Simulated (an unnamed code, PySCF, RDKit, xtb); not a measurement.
# CH3F2OSc: ranking a sample of isomers, part 2 of 2

A sample of isomers of CH3F2OSc is drawn. Aim: find which of them has the lowest free energy at 298.15 K, then its properties. The sample is small against all isomers, and the most stable one of this formula need not be in it. One structure proposed beforehand is put among the starts (marked given), to see whether the search confirms or beats it.

xtb, the unnamed code and PySCF; isolated molecules. Earlier steps stand in the parts before.

## (12) Putting it together

Energies in kcal/mol from c985; G adds the thermal terms to the CCSD(T)/def2-SVP + MP2/def2-TZVPP - MP2/def2-SVP energy. The columns left of the relaxed level are at the tight-binding geometries.

```tsv
label	SMILES	spin	HF/STO-3G	r2SCAN-D4/def2-SVP	PBE0-D4/def2-SVP	HF/def2-SVP	MP2/def2-SVP	CCSD(T)/def2-SVP + MP2/def2-TZVPP - MP2/def2-SVP	G	share at equilibrium	T1
c985	C[O][Sc]([F])[F]	singlet	0.0	0.0	0.0	0.0	0.0	0.0	0.0	100.0 %	0.016
c705	C[O][Sc]([F])[F]	triplet	97.6	96.1	95.1	76.5	114.0	101.4	98.3	< 0.1 %	0.028
```

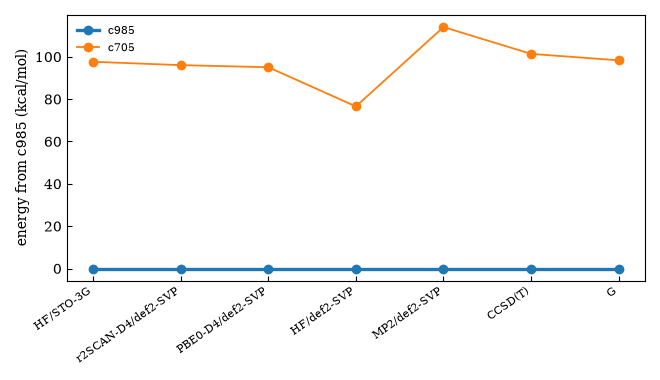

The finalists at each level, measured from c985.

Lowest found: c985, `C[O][Sc]([F])[F]`, a singlet of point group C1. Bond lengths: C1–O4 1.381 Å, F2–Sc5 1.832 Å, F3–Sc5 1.832 Å, O4–Sc5 1.845 Å, C1–H6 1.106 Å, C1–H7 1.106 Å, C1–H8 1.106 Å. Angles: C1–O4–Sc5 179.3°, F2–Sc5–F3 119.2°, F2–Sc5–O4 120.4°, F3–Sc5–O4 120.5°, O4–C1–H6 111.7°, O4–C1–H7 111.3°, O4–C1–H8 111.3°, H6–C1–H7 107.6°, H6–C1–H8 107.5°, H7–C1–H8 107.2°.

```xyz
8

C    -0.9160   -0.5339    0.9762
F     0.9279   -0.0518   -3.0444
F     1.9354    2.1914   -1.0593
O    -0.1378   -0.0093   -0.0374
Sc    0.9069    0.7088   -1.3774
H    -0.8714    0.0885    1.8891
H    -1.9764   -0.6064    0.6724
H    -0.5840   -1.5521    1.2505
```

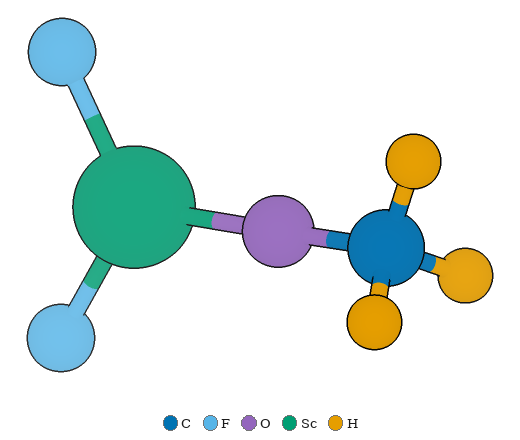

The lowest structure found, seen from a chosen angle (carbon blue, fluorine blue, oxygen purple, scandium teal, hydrogen amber).

## (13) Density, orbitals and dipole (PBE0/def2-TZVPD)

Input file input.yaml:

```yaml
crystal:
  periodic: [false, false, false]
  atoms:
    - {symbol: C, position_ang: [-0.915952, -0.533859, 0.976235]}
    - {symbol: F, position_ang: [0.927859, -0.051761, -3.044407]}
    - {symbol: F, position_ang: [1.935446, 2.191445, -1.059266]}
    - {symbol: O, position_ang: [-0.137761, -0.009273, -0.037415]}
    - {symbol: Sc, position_ang: [0.906914, 0.708756, -1.377354]}
    - {symbol: H, position_ang: [-0.871362, 0.088463, 1.889128]}
    - {symbol: H, position_ang: [-1.976440, -0.606433, 0.672379]}
    - {symbol: H, position_ang: [-0.583972, -1.552092, 1.250471]}
basis:
  gaussian: {orbitals: def2-TZVPD}
output: {forces: true, orbitals: {seedname: orbitals}}
hamiltonian: {xc: {name: PBE0}}
```

Run with:

```bash
$ dft run input.yaml --threads 2 --pin off --max-ram 5220MiB --events-out events.jsonl --progress --plain --runs-dir runs
```

Output, shortened:

```text
Warning: RAYON_NUM_THREADS=2 ignored (pool sized by the plan → 2); use --threads N
Functional definition: PBE0
  name "PBE0"
[...]
1465 factors; their error is unknown
[...]
mean field -29262.73271256 eV, -1075.3855921939 hartree, gradient 4.4e-5 eV, S^2 0.000000; 0 other end points of the search recorded, 0 dependent functions left out
[...]
reference -29262.73275786 eV, -1075.3855938589 hartree; 28, 28 occupied and 204, 204 virtual orbitals, 1465 factors
Total energy: -29262.73275786 eV, -1075.3855938589 hartree
Atom 0 at    -0.915952    -0.533859     0.976235 Å, force    -0.339009    -0.234590     0.436262 eV/Å
Atom 1 at     0.927859    -0.051761    -3.044407 Å, force     0.002929    -0.232915    -0.501176 eV/Å
Atom 2 at     1.935446     2.191445    -1.059266 Å, force     0.308653     0.448133     0.101906 eV/Å
Atom 3 at    -0.137761    -0.009273    -0.037415 Å, force    -0.061094    -0.040613     0.079734 eV/Å
Atom 4 at     0.906914     0.708756    -1.377354 Å, force    -0.162911    -0.112973     0.208319 eV/Å
Atom 5 at    -0.871362     0.088463     1.889128 Å, force     0.019709    -0.130904    -0.262490 eV/Å
Atom 6 at    -1.976440    -0.606433     0.672379 Å, force     0.284740     0.037464     0.038473 eV/Å
Atom 7 at    -0.583972    -1.552092     1.250471 Å, force    -0.053018     0.266397    -0.101028 eV/Å
Dipole moment:    -0.272248    -0.187177     0.352502 e Å
```

Wall time 5.4 s (2 threads of Intel Xeon 6975P-C (Granite Rapids), shared host); peak memory 0.67 GiB.

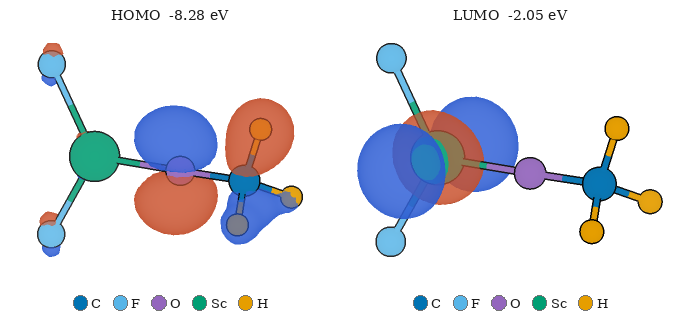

Frontier orbitals of this run, surfaces at ±0.2 Å^-3/2.

## (14) Frequencies after a tight-binding relaxation (GFN2-xTB)

Input file start.xyz:

```xyz
8
c985
C     -0.915952    -0.533859     0.976235
F      0.927859    -0.051761    -3.044407
F      1.935446     2.191445    -1.059266
O     -0.137761    -0.009273    -0.037415
Sc     0.906914     0.708756    -1.377354
H     -0.871362     0.088463     1.889128
H     -1.976440    -0.606433     0.672379
H     -0.583972    -1.552092     1.250471
```

Run with:

```bash
$ xtb start.xyz --gfn 2 --ohess tight
```

Output, shortened:

```text
* xtb version 6.7.1
[...]
          :  # basis functions                  29          :
[...]
          :  # electrons                        30          :
[...]
          :  Hamiltonian                  GFN2-xTB          :
[...]
          :  net charge                          0          :
          :  unpaired electrons                  0          :
[...]
   *** convergence criteria satisfied after 13 iterations ***
[...]
   *** GEOMETRY OPTIMIZATION CONVERGED AFTER 7 ITERATIONS ***
[...]
   *** convergence criteria satisfied after 3 iterations ***
[...]
         ::                     SUMMARY                     ::
         :::::::::::::::::::::::::::::::::::::::::::::::::::::
         :: total energy             -18.408834068634 Eh    ::
         :: gradient norm              0.000192170129 Eh/a0 ::
         :: HOMO-LUMO gap              2.671833020292 eV    ::
         ::.................................................::
         :: SCC energy               -18.503367933686 Eh    ::
         :: -> isotropic ES            0.131842195433 Eh    ::
         :: -> anisotropic ES          0.007471804637 Eh    ::
         :: -> anisotropic XC         -0.009671317730 Eh    ::
         :: -> dispersion             -0.003384798733 Eh    ::
         :: repulsion energy           0.094533865052 Eh    ::
         :: add. restraining           0.000000000000 Eh    ::
         :: total charge               0.000000000000 e     ::
         :::::::::::::::::::::::::::::::::::::::::::::::::::::
[...]
        15        2.0000           -0.4325333             -11.7698 (HOMO)
        16                         -0.3343453              -9.0980 (LUMO)
[...]
     #   Z          covCN         q      C6AA      α(0)
     1   6 C        3.669     0.053    19.928     6.400
     2   9 F        0.644    -0.420    13.807     4.385
     3   9 F        0.644    -0.420    13.811     4.386
     4   8 O        1.556    -0.457    22.065     6.338
     5  21 Sc       2.043     1.062   220.002    32.346
     6   1 H        0.923     0.062     2.175     2.306
     7   1 H        0.924     0.061     2.193     2.316
     8   1 H        0.924     0.060     2.196     2.317
[...]
          | TOTAL ENERGY              -18.408834068634 Eh   |
          | TOTAL ENTHALPY            -18.357640669381 Eh   |
          | TOTAL FREE ENERGY         -18.400391268603 Eh   |
          | GRADIENT NORM               0.000192177590 Eh/α |
[...]
```

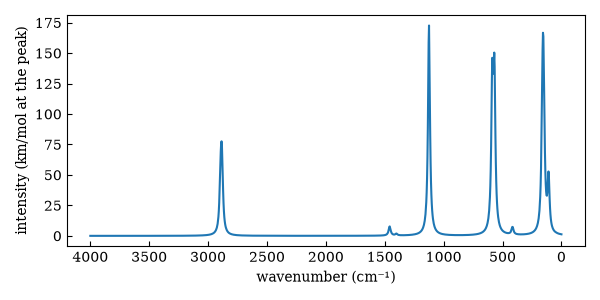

Harmonic infrared spectrum, unscaled, lines broadened by 10 cm⁻¹.

## (15) Electronic excitations (TD-CAM-B3LYP/def2-SVPD)

An in-house driver calls PySCF's response routines at TD-CAM-B3LYP/def2-SVPD; it has no typed input.

Output:

```text
coarse grid: 35816 points
cycle   1  E = -1075.2027168243  dE = -7.031e-02  |g| = 9.699e-01  |ddm| = 3.657e+00
cycle   2  E = -1075.1108245454  dE =  9.189e-02  |g| = 1.301e+00  |ddm| = 1.739e+00
cycle   3  E = -1075.3831096854  dE = -2.723e-01  |g| = 1.660e-01  |ddm| = 7.915e-01
cycle   4  E = -1075.3894732276  dE = -6.364e-03  |g| = 3.872e-02  |ddm| = 3.256e-01
cycle   5  E = -1075.3898150041  dE = -3.418e-04  |g| = 1.155e-02  |ddm| = 5.344e-02
cycle   6  E = -1075.3898489156  dE = -3.391e-05  |g| = 3.610e-03  |ddm| = 1.706e-02
cycle   7  E = -1075.3898513014  dE = -2.386e-06  |g| = 1.819e-03  |ddm| = 3.325e-03
final grid: 74784 points
cycle   8  E = -1075.3897645923  dE =  1.434e-07  |g| = 2.567e-03  |ddm| = 3.490e-03
cycle   9  E = -1075.3897630010  dE =  1.591e-06  |g| = 3.989e-03  |ddm| = 3.792e-03
cycle  10  E = -1075.3897657565  dE = -2.756e-06  |g| = 1.398e-04  |ddm| = 2.281e-03
cycle  11  E = -1075.3897657618  dE = -5.272e-09  |g| = 4.065e-05  |ddm| = 1.760e-04
cycle  12  E = -1075.3897657625  dE = -7.065e-10  |g| = 3.177e-05  |ddm| = 7.622e-05
cycle  13  E = -1075.3897657627  dE = -1.951e-10  |g| = 4.208e-06  |ddm| = 3.236e-05
converged SCF energy = -1075.3897657627

Static polarisability (au): isotropic 46.225, principal 34.259 43.880 60.536

Singlet excitations
state   eV       nm        f      main configurations
  1   4.9285    251.6   0.00293   H->L 0.95
  2   5.1020    243.0   0.01273   H-1->L 0.95
  3   6.1648    201.1   0.00029   H->L+2 0.86
  4   6.4082    193.5   0.00194   H->L+1 0.94
  5   6.5469    189.4   0.00037   H-1->L+1 0.95
  6   6.9011    179.7   0.06914   H-1->L+2 0.74, H->L+9 0.13
  7   7.1818    172.6   0.00294   H-2->L 0.95
  8   7.4278    166.9   0.00053   H->L+4 0.80, H->L+5 0.10

Triplet excitations (Tamm-Dancoff, eV): 4.8881 4.9721 5.8664
```

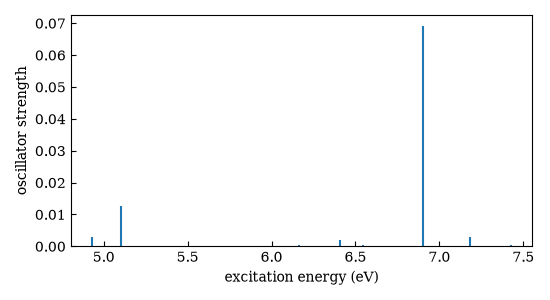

Vertical excitations as sticks.

The roots found:

```tsv
excited state	energy (eV)	strength
1	4.928	0.0029
2	5.102	0.0127
3	6.165	0.0003
4	6.408	0.0019
5	6.547	0.0004
6	6.901	0.0691
7	7.182	0.0029
8	7.428	0.0005
```

## (16) NMR shieldings (GIAO PBE0/pcSseg-1)

An in-house driver calls PySCF's response routines at GIAO PBE0/pcSseg-1; it has no typed input.

Output:

```text
coarse grid: 35816 points
cycle   1  E = -1074.9264210955  dE = -1.644e-02  |g| = 1.046e+00  |ddm| = 3.074e+00
cycle   2  E = -1074.9098937478  dE =  1.653e-02  |g| = 1.202e+00  |ddm| = 1.394e+00
cycle   3  E = -1075.1245225151  dE = -2.146e-01  |g| = 2.650e-01  |ddm| = 7.382e-01
cycle   4  E = -1075.1372665269  dE = -1.274e-02  |g| = 6.642e-02  |ddm| = 1.726e-01
cycle   5  E = -1075.1379583215  dE = -6.918e-04  |g| = 2.359e-02  |ddm| = 4.713e-02
cycle   6  E = -1075.1380886375  dE = -1.303e-04  |g| = 5.208e-03  |ddm| = 1.735e-02
cycle   7  E = -1075.1380923290  dE = -3.692e-06  |g| = 3.055e-03  |ddm| = 3.938e-03
final grid: 74784 points
cycle   8  E = -1075.1381042184  dE =  3.126e-06  |g| = 5.506e-03  |ddm| = 3.962e-03
cycle   9  E = -1075.1380919575  dE =  1.226e-05  |g| = 1.024e-02  |ddm| = 7.283e-03
cycle  10  E = -1075.1381091738  dE = -1.722e-05  |g| = 3.933e-04  |ddm| = 4.802e-03
cycle  11  E = -1075.1381092100  dE = -3.623e-08  |g| = 5.158e-05  |ddm| = 2.581e-04
cycle  12  E = -1075.1381092104  dE = -4.063e-10  |g| = 1.825e-05  |ddm| = 3.197e-05
converged SCF energy = -1075.1381092104

GIAO shielding tensors (ppm)
atom      isotropic    diamagn.    paramagn.     s11        s22        s33       span
  0 C      121.538     240.125    -118.586     87.195     93.904    183.515     96.320
  1 F      -22.519     478.583    -501.102   -397.327    -85.324    415.093    812.420
  2 F      -22.669     478.574    -501.243   -396.446    -87.904    416.344    812.790
  3 O      132.041     401.144    -269.104    -37.810    124.196    309.736    347.546
  4 Sc     706.138    1511.666    -805.527    360.136    838.739    919.540    559.404
  5 H       27.161      27.399      -0.237     23.909     25.305     32.270      8.362
  6 H       27.353      27.208       0.146     24.202     25.316     32.542      8.340
  7 H       27.388      27.380       0.008     24.271     25.308     32.585      8.314
```

Isotropic shieldings, averaged over atoms that the bond graph makes equivalent (absolute, not shifts):

```tsv
atoms	shielding (ppm)
C1	121.5
F2, F3	-22.6
O4	132.0
Sc5	706.1
H6, H7, H8	27.30
```

## (17) The cation at the same geometry (PBE0/def2-TZVPD)

Input file input.yaml:

```yaml
crystal:
  periodic: [false, false, false]
  atoms:
    - symbol: C
      position_ang: [-0.915952, -0.533859, 0.976235]
    - symbol: F
      position_ang: [0.927859, -0.051761, -3.044407]
    - symbol: F
      position_ang: [1.935446, 2.191445, -1.059266]
    - symbol: O
      position_ang: [-0.137761, -0.009273, -0.037415]
    - symbol: Sc
      position_ang: [0.906914, 0.708756, -1.377354]
    - symbol: H
      position_ang: [-0.871362, 0.088463, 1.889128]
    - symbol: H
      position_ang: [-1.976440, -0.606433, 0.672379]
    - symbol: H
      position_ang: [-0.583972, -1.552092, 1.250471]
basis:
  gaussian:
    orbitals: def2-TZVPD
magnetization:
  spin_polarized: true
  initial_magnetization: 1
total_charge: 1
hamiltonian:
  xc: {name: PBE0}
```

Run with:

```bash
$ dft run input.yaml --threads 2 --pin off --max-ram 5220MiB --events-out events.jsonl --progress --plain --runs-dir runs
```

Output:

```text
Warning: RAYON_NUM_THREADS=2 ignored (pool sized by the plan → 2); use --threads N
[... 2 set-up lines as earlier in the session ...]
  parameter a = 0.25
  parameter kappa = 0.804
  parameter beta = 0.06672455060314922
  exchange = (1 - a)*pbe_x(kappa = kappa, mu = beta*pi^2/3) + a*exact_x
  correlation = pbe_c(beta = beta)
1465 factors; their error is unknown
mean field evaluation 1: about -29233.0160 eV, gradient 7.8e1 eV
mean field evaluation 2: about -28945.8806 eV, gradient 3.1e2 eV
mean field evaluation 4: about -29238.1194 eV, gradient 5.6e1 eV
mean field evaluation 8: about -29251.9841 eV, gradient 1.3e0 eV
mean field evaluation 16: about -29252.0498 eV, gradient 1.8e-2 eV
mean field evaluation 32: about -29252.2461 eV, gradient 1.8e-5 eV
mean field -29252.24606643 eV, -1075.0002150569 hartree, gradient 2.1e-6 eV, S^2 0.755582; 2 other end points of the search recorded, 0 dependent functions left out
reference -29252.24611121 eV, -1075.0002167022 hartree; 28, 27 occupied and 204, 205 virtual orbitals, 1465 factors
Total energy: -29252.24611121 eV, -1075.0002167022 hartree
```

Wall time 22 s (2 threads of Intel Xeon 6975P-C (Granite Rapids), shared host); peak memory 1.2 GiB.

Difference from the parent: 10.49 eV.

## (18) The anion at the same geometry (PBE0/def2-TZVPD)

Input file input.yaml:

```yaml
crystal:
  periodic: [false, false, false]
  atoms:
    - {symbol: C, position_ang: [-0.915952, -0.533859, 0.976235]}
    - {symbol: F, position_ang: [0.927859, -0.051761, -3.044407]}
    - {symbol: F, position_ang: [1.935446, 2.191445, -1.059266]}
    - {symbol: O, position_ang: [-0.137761, -0.009273, -0.037415]}
    - {symbol: Sc, position_ang: [0.906914, 0.708756, -1.377354]}
    - {symbol: H, position_ang: [-0.871362, 0.088463, 1.889128]}
    - {symbol: H, position_ang: [-1.976440, -0.606433, 0.672379]}
    - {symbol: H, position_ang: [-0.583972, -1.552092, 1.250471]}
basis:
  gaussian:
    orbitals: def2-TZVPD
total_charge: -1
magnetization:
  spin_polarized: true
  initial_magnetization: 1
hamiltonian:
  xc: {name: PBE0}
scf:
  lower_state_search: "off"
```

Run with:

```bash
$ dft run input.yaml --threads 2 --pin off --max-ram 5220MiB --events-out events.jsonl --progress --plain --runs-dir runs
```

Output, shortened:

```text
Warning: RAYON_NUM_THREADS=2 ignored (pool sized by the plan → 2); use --threads N
[... 2 set-up lines as earlier in the session ...]
[...]
1465 factors; their error is unknown
[...]
mean field -29263.20604317 eV, -1075.4029867732 hartree, gradient 7.0e-6 eV, S^2 0.751093; 0 other end points of the search recorded, 0 dependent functions left out
reference -29263.20608924 eV, -1075.4029884660 hartree; 29, 28 occupied and 203, 204 virtual orbitals, 1465 factors
Total energy: -29263.20608924 eV, -1075.4029884660 hartree
Checks for a lower state left out: stability, starts, cluster_reference, orbital_swaps, neighbouring_geometries, increment
```

It took 5.4 s on 2 threads of Intel Xeon 6975P-C (Granite Rapids), shared host; peak memory 0.75 GiB.

Parent less the species with the added electron: 0.47 eV.

## (19) The triplet at the same geometry (PBE0/def2-TZVPD)

Input file input.yaml:

```yaml
crystal:
  periodic: [false, false, false]
  atoms:
    - symbol: C
      position_ang: [-0.915952, -0.533859, 0.976235]
    - symbol: F
      position_ang: [0.927859, -0.051761, -3.044407]
    - symbol: F
      position_ang: [1.935446, 2.191445, -1.059266]
    - symbol: O
      position_ang: [-0.137761, -0.009273, -0.037415]
    - symbol: Sc
      position_ang: [0.906914, 0.708756, -1.377354]
    - symbol: H
      position_ang: [-0.871362, 0.088463, 1.889128]
    - symbol: H
      position_ang: [-1.976440, -0.606433, 0.672379]
    - symbol: H
      position_ang: [-0.583972, -1.552092, 1.250471]
basis:
  gaussian:
    orbitals: def2-TZVPD
magnetization:
  spin_polarized: true
  initial_magnetization: 2
hamiltonian:
  xc: pbe0
```

Run with:

```bash
$ dft run input.yaml --threads 2 --pin off --max-ram 5220MiB --events-out events.jsonl --progress --plain --runs-dir runs
```

Output, shortened:

```text
Warning: RAYON_NUM_THREADS=2 ignored (pool sized by the plan → 2); use --threads N
[... 7 set-up lines as earlier in the session ...]
1465 factors; their error is unknown
mean field evaluation 1: about -29250.6120 eV, gradient 4.6e1 eV
mean field evaluation 2: about -29224.5026 eV, gradient 9.8e1 eV
mean field evaluation 4: about -29257.5015 eV, gradient 6.0e0 eV
mean field evaluation 8: about -29257.7275 eV, gradient 3.1e-1 eV
mean field evaluation 16: about -29257.7870 eV, gradient 2.5e-3 eV
mean field evaluation 32: about -29257.7870 eV, gradient 4.2e-5 eV
mean field -29257.78699289 eV, -1075.2038403484 hartree, gradient 7.4e-6 eV, S^2 2.005162; 4 other end points of the search recorded, 0 dependent functions left out
reference -29257.78705267 eV, -1075.2038425452 hartree; 29, 27 occupied and 203, 205 virtual orbitals, 1465 factors
Total energy: -29257.78705267 eV, -1075.2038425452 hartree
```

It took 24 s on 2 threads of Intel Xeon 6975P-C (Granite Rapids), shared host; peak memory 1.2 GiB.

It lies 4.95 eV above the singlet.

## (20) What came out

The summary covers parts 1 to 2.

| quantity | value |
| --- | --- |
| lowest structure found | C[O][Sc]([F])[F], singlet, C1 |
| next finalist | C[O][Sc]([F])[F], triplet, 98.3 kcal/mol higher in G |
| share at equilibrium, among the finalists | 100.0 % |
| funnel | 10 starts, 5 minima at GFN2-xTB, 5 screening runs, 3 relaxed, 2 ranked |
| harmonic wavenumbers, lowest and highest (PBE0-D4/def2-SVP) | 16 and 3088 cm⁻¹ |
| rotational constants, same geometry | 0.1719, 0.07125, 0.05086 cm⁻¹ |
| dipole moment (PBE0/def2-TZVPD) | 2.32 D |
| HOMO energy (PBE0/def2-TZVPD) | -8.28 eV |
| LUMO energy (PBE0/def2-TZVPD) | -2.05 eV |
| HOMO–LUMO gap (PBE0/def2-TZVPD) | 6.23 eV |
| lowest excitation (TD-CAM-B3LYP/def2-SVPD) | 4.93 eV (f = 0.003) |
| strongest of the states computed, same level | 6.90 eV (f = 0.069) |
| lowest triplet excitation, same level, Tamm-Dancoff | 4.89 eV |
| vertical ionisation energy | 10.49 eV |
| vertical electron affinity | 0.47 eV |
| vertical triplet less singlet | +4.95 eV |

**Reading.** `C[O][Sc]([F])[F]` comes out lowest. The margin of 98.3 kcal/mol over the next finalist is beyond the usual error of the last level; it says nothing of structures that weren't ranked. HF/STO-3G, r2SCAN-D4/def2-SVP, PBE0-D4/def2-SVP, HF/def2-SVP and MP2/def2-SVP already put its bonding pattern lowest among the structures in one piece. The structure proposed beforehand is the winner. The search is not exhaustive (a finite list of starts, one conformer a finalist), so a lower isomer can't be ruled out. Only 1 drawn pattern was tried, so whole families of isomers are missing, and the result ranks this sample alone.
